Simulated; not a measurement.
Al₂ClFH₄Si

The calculation's input:

```
crystal:
  periodic: [false, false, false]
  atoms:
    - { symbol: F, position_ang: [-0.4155, -1.4855, 1.8743] }
    - { symbol: Si, position_ang: [-0.0787, -0.0728, 0.96] }
    - { symbol: Al, position_ang: [1.8511, -0.4725, -0.3043] }
    - { symbol: Al, position_ang: [-1.7651, 0.4368, -0.5277] }
    - { symbol: Cl, position_ang: [-1.6582, 2.1325, -1.9261] }
    - { symbol: H, position_ang: [0.1442, 1.0851, 1.8631] }
    - { symbol: H, position_ang: [3.1983, 0.4479, -0.0722] }
    - { symbol: H, position_ang: [1.9504, -1.6379, -1.3716] }
    - { symbol: H, position_ang: [-3.138, -0.4799, -0.5126] }
basis:
  gaussian:
    orbitals: def2-SVP
correlation:
  method: ccsd
output:
  orbitals: {}
```

Launched as:

```sh
python run_energy.py
```

The fields and orbitals are those of the mean-field reference, not of the correlated method.

Level of theory: CCSD, Gaussian basis.

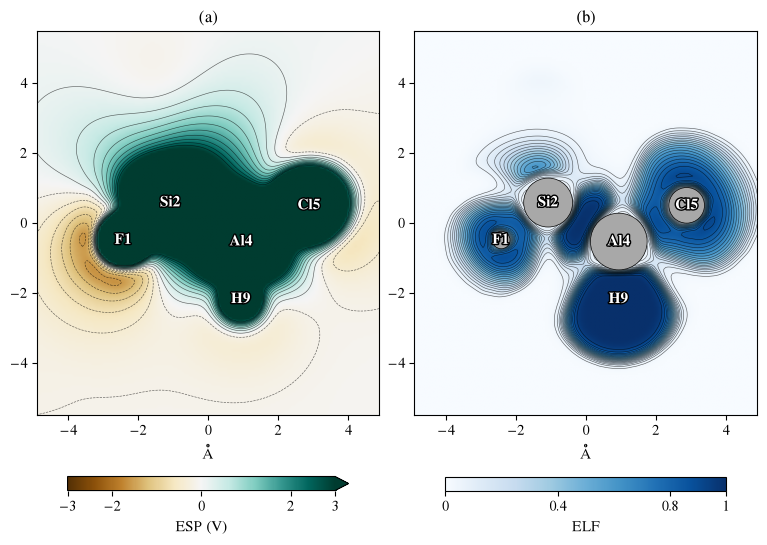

Figure 1. (a) electrostatic potential; (b) electron localisation function on the plane of atoms F1, Si2 and Al4. Grey discs cover the atomic cores in the ELF map.

### Describe what can be read from this map.

- The plane passes through F, Si, Al, Cl and H nuclei.
- Si–F (1.72 Å): the ELF peaks at about 0.85 in the valence shell of F, 0.6 Å from its nucleus, and is about 0.55 at the midpoint.
- Al–Cl (2.20 Å): the ELF peaks at about 0.90 in the valence shell of Cl, 0.9 Å from its nucleus, and is about 0.85 at the midpoint.
- Al–Si (2.31 Å): the ELF peaks at about 1 between the atoms, as expected for a covalent bond.
- The ELF also peaks beside F1 and Cl5, away from the bonds: lone-pair regions.
- In this plane, outside the dense part of the molecule, the potential is most negative (−1.6 V) near F1.

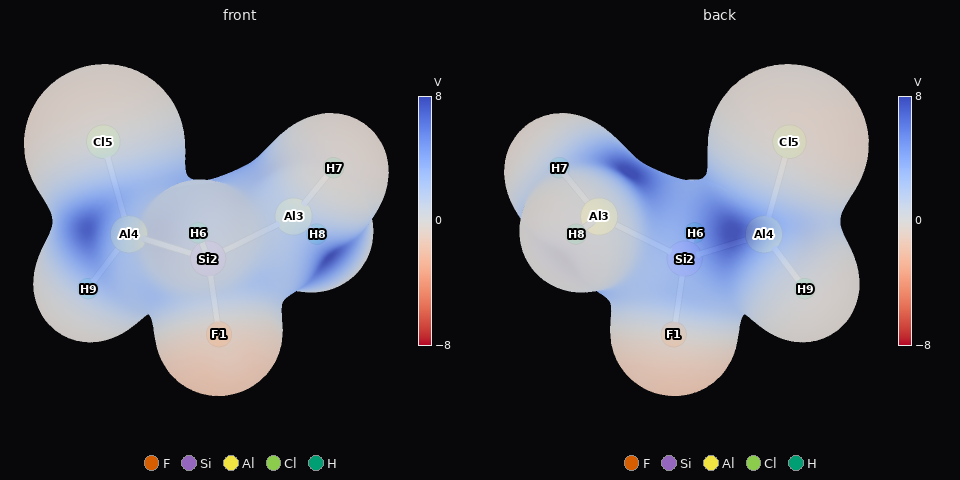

Figure 2. The molecular electrostatic potential painted on the density surface at 0.004 e/bohr³, seen from the front and from behind; red is negative and blue positive.

### Where is the surface potential most negative and most positive?

The most negative region (about −1.6 V) lies over F1, the most positive (about +7.7 V) over Al3 and Al4.

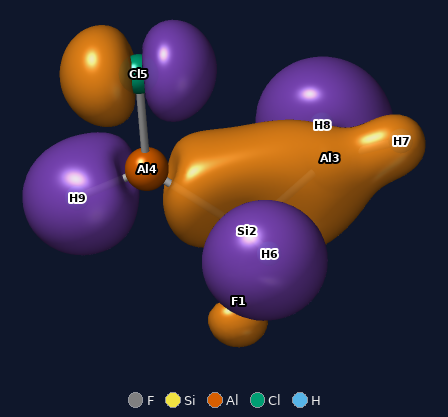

Figure 3. The HOMO−1 at ±0.06 Å⁻³ᐟ² (orange and purple are the two phases), seen at a tilt.

### What is the character of this orbital?

By Hirshfeld shares it lies mainly on Si2 (about 20 %), H8 (about 20 %), Al3 (about 15 %), H6 (about 10 %), Cl5 (about 10 %) and Al4 (about 10 %). Its energy is −11.73 eV.

The run behind this (9 atoms in its input) took 6.3 s of wall time on one thread of Arm Neoverse V2. The host was shared, and the program was a development build.
